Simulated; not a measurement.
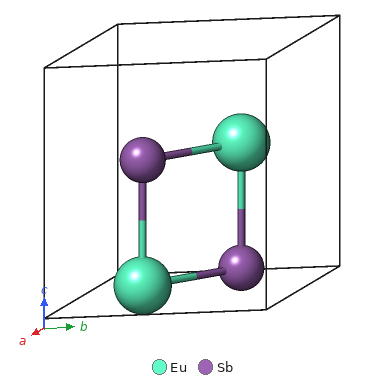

System: EuSb, space group P6_3/mmc (No. 194) (cell built by us, not taken from a database). The picture shows the cell.

Starting cell:
```
CELL_PARAMETERS angstrom
5.69747 0.00000 0.00000
-2.84874 4.93415 0.00000
0.00000 0.00000 6.45459
ATOMIC_POSITIONS crystal
Eu 0.66667 0.33333 0.06260
Eu 0.33333 0.66667 0.56260
Sb 0.66667 0.33333 0.56260
Sb 0.33333 0.66667 0.06260
```

Input of one of the runs behind the figure:
```
crystal:
  lattice:
    - [5.6974709255, 0.0, 0.0]
    - [-2.8487354628, 4.9341545588, 0.0]
    - [0.0, 0.0, 6.4545864955]
  atoms:
    - { symbol: Eu, position: [0.6666666667, 0.3333333333, 0.0626] }
    - { symbol: Eu, position: [0.3333333333, 0.6666666667, 0.5626] }
    - { symbol: Sb, position: [0.6666666667, 0.3333333333, 0.5626] }
    - { symbol: Sb, position: [0.3333333333, 0.6666666667, 0.0626] }
basis:
  ecutwfc: 420
  ecutrho_ratio: 4
kpoints:
  mp_grid: { grid: [6, 6, 6] }
hamiltonian:
  xc: pbe
  hubbard: { sites: [{ species: Eu, l: f, u_eff: 6.0 }] }
scf:
  occupations: { method: gaussian, width: 0.05 }
output:
  forces: true
  stress: true
  eigenvalues: true
  populations: true
  hubbard: { sites: [{ species: Eu, l: f }] }
```

Command:
```bash
dft run input.yaml --threads 2 --pin off --max-ram 2662MiB --backend cpu --events-out ev --progress --plain --runs-dir out
```

Computed with an electronic-structure code: plane-wave density functional theory, PAW datasets, Gaussian smearing 0.05 eV: magnetic starts at the geometry given; energies counted from the first row's state on a like mesh; signs (u up, d down) over the magnetic atoms in order. Level: PBE+U, collinear spin. Hubbard U_eff: Eu 6 eV.

```json
{"setting": "PAW set", "value": "soft_2"}
{"setting": "wave cutoff", "value": "420 eV"}
{"setting": "k mesh of first row", "value": "6×6×6"}
```

Key: 1 = ferromagnetic (signs uu); 2 = no spin polarisation; 3 = antiferromagnetic in the cell (signs ud).

Describe the result: the energy relative to the first start of each magnetic start.

Among these starts the lowest is no. 3, at −6 meV/atom; the next, no. 1, is 6 meV/atom higher.

```tsv
magnetic start	energy relative to the first start (meV/atom)	largest moment (μB)	pressure (GPa)
no. 1	0	6.910	0.00
no. 2	3967	0.000	-4.51
no. 3	-6	6.926	-0.06
```

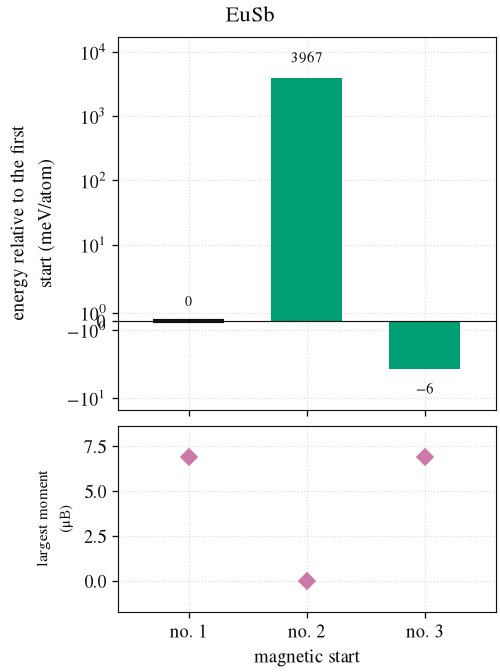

The energy axis is linear near zero and logarithmic beyond.

Wall-clock times with 4 atoms in the input, where recorded: PBE+U single point (2 runs), 19 to 28 s each; PBE+U fixed-volume relaxation, 51 s. They ran on 2 threads of Arm Neoverse V2. This isn't a like-for-like benchmark. The hosts were shared, and the program was a development build.
